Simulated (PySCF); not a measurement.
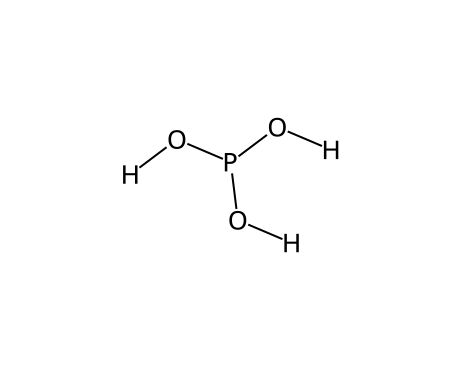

A structural formula.

**Give its SMILES.**

OP(O)O

**What is the molecular formula?**

H3O3P.

**An optimisation with PBE0/def2-TZVP gave a structure of which point group?**

C3.

The parts below concern this one geometry. Atoms keep their numbers from picture to picture. The computed structure is the end point of a PBE0/def2-TZVP optimisation.

### Shape

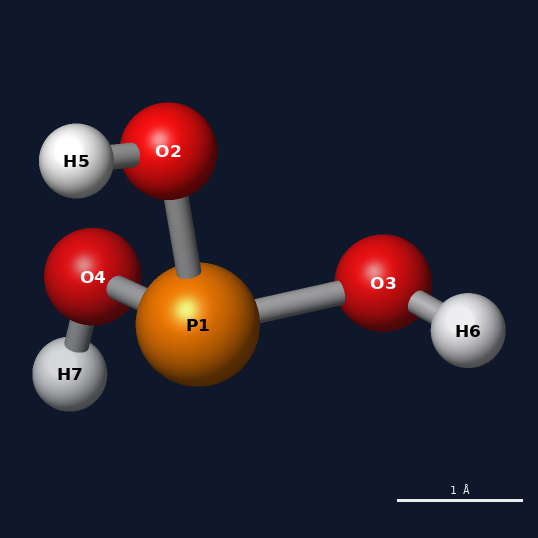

The atoms are numbered.

Give the bond lengths.

```tsv
bond	length (Å)	order
P1–O2	1.627	single
P1–O3	1.627	single
P1–O4	1.627	single
O2–H5	0.962	single
O3–H6	0.962	single
O4–H7	0.962	single
```

### Electronic properties

Method: RKS-based PBE0, P def2-TZVP, O def2-TZVP, H def2-TZVP; non-relativistic; density fitting (PySCF 2.14.0).

What does the calculation give?

- dipole moment: 2.37 D
- HOMO energy (Kohn–Sham orbital): −6.93 eV
- LUMO energy (Kohn–Sham orbital): 0.73 eV
- HOMO–LUMO gap: 7.66 eV
- mean static polarisability: 35.3 bohr³
- ideal-gas entropy at 298 K (rigid rotor, harmonic): 300.7 J/(mol K)
- harmonic zero-point energy: 113.8 kJ/mol

### Charges

The questions are on atomic polar tensor charges. Properties computed with RKS-based PBE0, P def2-TZVP, O def2-TZVP, H def2-TZVP; non-relativistic; density fitting (PySCF 2.14.0).

List the atomic polar tensor charges.

```
atom  value (e)
  P1       1.41
  O2      −0.77
  O3      −0.77
  O4      −0.77
  H5       0.31
  H6       0.31
  H7       0.31
```

### Thermal motion

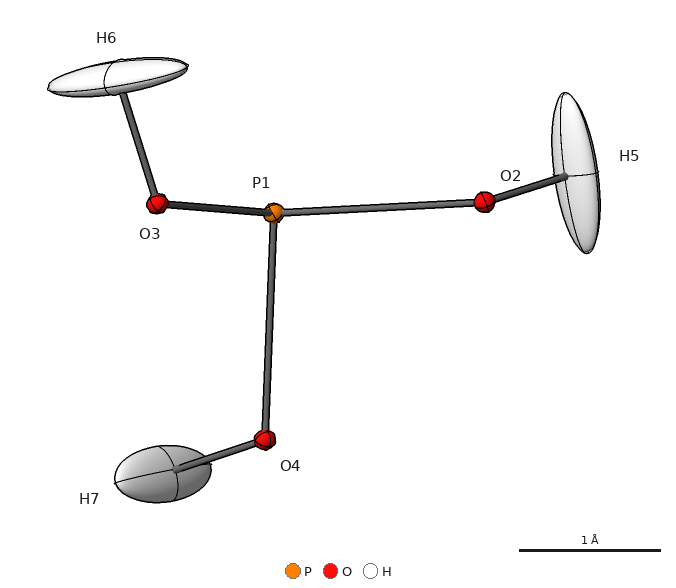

Displacement ellipsoids at the 50 % level, from the internal vibrations of the free molecule (harmonic, no overall translation or rotation; no half-axis is drawn under 0.075 Å). Vibrations computed with RKS-based PBE0, P def2-TZVP, O def2-TZVP, H def2-TZVP; non-relativistic; density fitting (PySCF 2.14.0). Temperature: 200 K.

List U_eq and the three principal root-mean-square amplitudes for each kind of atom.

```
      atom  U_eq (Å²)   rms amplitudes (Å)
        P1    0.00056  0.023, 0.023, 0.024
O2, O3, O4     0.0016  0.023, 0.038, 0.052
H5, H6, H7     0.0542  0.072, 0.132, 0.374
```

This isn't the lowest structure that the search found: a singlet minimum of C1 symmetry lies 11 kJ/mol lower at the level of the geometry.

Timing: one of the runs behind this, made with PySCF (7 atoms in its input), took 54 s of wall time on 4 threads of Arm Neoverse V1. The host was shared, so the time is rough.
